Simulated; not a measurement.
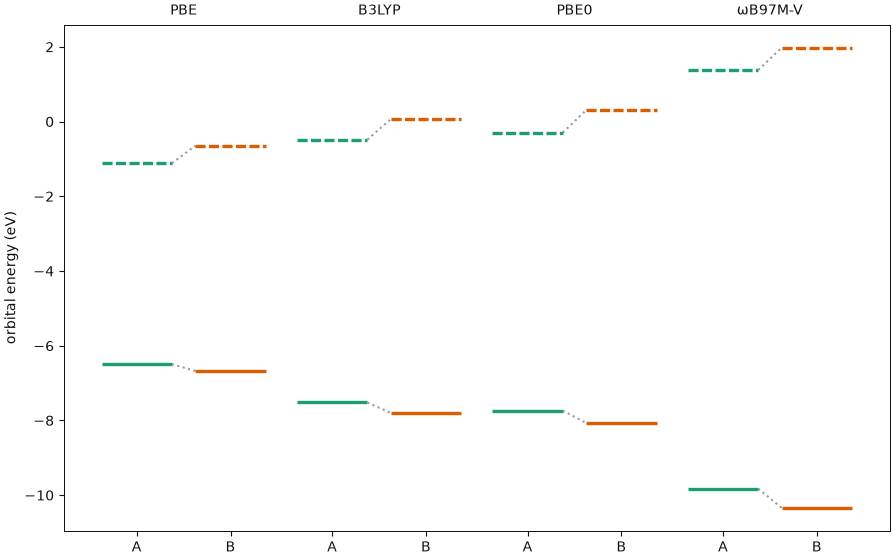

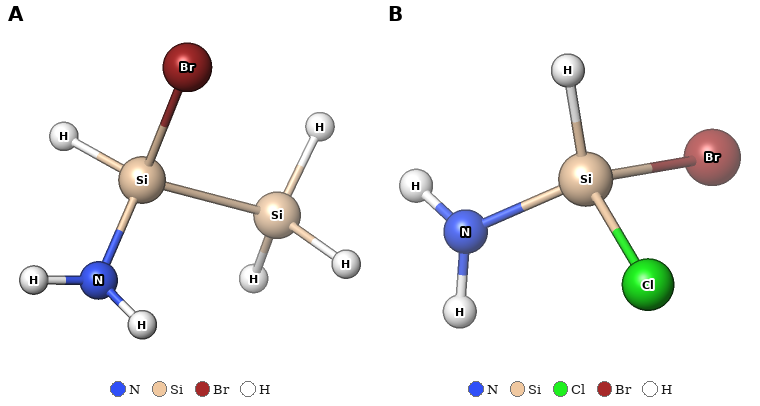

One change: A, Si₂NH₆Br (SMILES N[Si@H]([SiH3])Br), becomes B, SiNH₃BrCl (SMILES N[Si@@H](Cl)Br). SiH₃ on Si is replaced by Cl. HOMO (solid) and LUMO (dashed) computed in def2-TZVPP at PBE0-D4/def2-TZVP geometries, both minima by their frequencies, gas phase. Empty levels above zero depend strongly on the basis.

### What does the change do to HOMO and LUMO?

PBE: the HOMO falls by 0.18 eV, the LUMO rises by 0.47 eV, and the separation goes from 5.38 to 6.03 eV. B3LYP: the HOMO falls by 0.28 eV, the LUMO rises by 0.55 eV, and the separation goes from 7.04 to 7.87 eV. PBE0: the HOMO falls by 0.33 eV, the LUMO rises by 0.60 eV, and the separation goes from 7.45 to 8.38 eV. ωB97M-V: the HOMO falls by 0.51 eV, the LUMO rises by 0.60 eV, and the separation goes from 11.21 to 12.32 eV.

### Do the functionals agree on the effect?

They agree on the direction for both levels; the HOMO shift lies between −0.51 and −0.18 eV and the LUMO shift between 0.47 and 0.60 eV, while the separations themselves differ by up to 6.3 eV between functionals.
